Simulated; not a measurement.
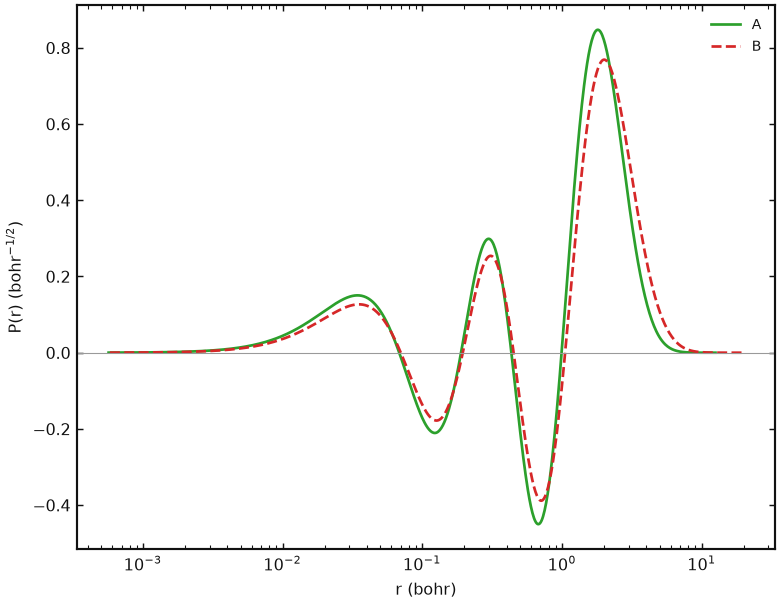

Two nuclei with the same 87 electrons, [Rn] 7s1 (high spin), were computed: Ac²⁺; Fr. The calculation used the in-house radial solver at this level: non-relativistic Kohn-Sham, PBE, spin-polarised, spherical densities, point nucleus.

The plot shows P(r) = r R(r) of the 6p up orbital in both runs.

Q: Which curve belongs to which run?

Answer: A is Ac²⁺ (⟨r⟩ = 2.00 bohr, eigenvalue −33.7 eV); B is Fr (⟨r⟩ = 2.31 bohr, eigenvalue −12.6 eV). The larger nuclear charge pulls the orbital in.

Cost: two timed runs behind this took 0.47 s of wall time each, on one thread (processor not recorded).
